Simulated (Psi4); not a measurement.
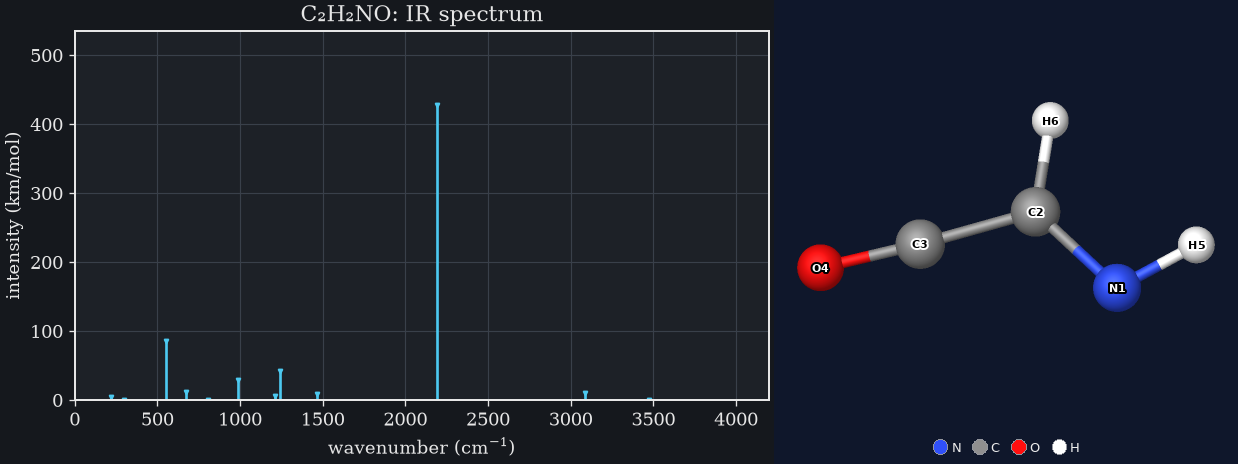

Infrared spectrum of C₂H₂NO, SMILES N(=C\[C]=O)/[H], doublet. Unscaled harmonic wavenumbers and double-harmonic intensities, B3LYP/6-31G(d,p) (dispersion D4), Psi4 1.11, at a geometry relaxed at this level, isolated molecule.

Q: Which lines are the most intense?

A: 2193.9 cm⁻¹ (427.7 km/mol), 551.1 cm⁻¹ (84.8 km/mol) and 1238.6 cm⁻¹ (42.6 km/mol).

Q: List the modes.

A:
```
  cm⁻¹  km/mol
 220.2     4.7
 297.3     0.3
 551.1    84.8
 675.6    11.8
 805.8     0.0
 988.6    29.0
1210.8     5.8
1238.6    42.6
1464.8     8.6
2193.9   427.7
3084.6    10.6
3474.1     0.2
```

Known limits of this run: double-zeta basis; one conformer of a flexible molecule.

The Psi4 run behind this (6 atoms in its input) took 6.1 min of wall time on one thread of AMD EPYC 7R43 (Zen 3). The host was shared, so the time is rough.
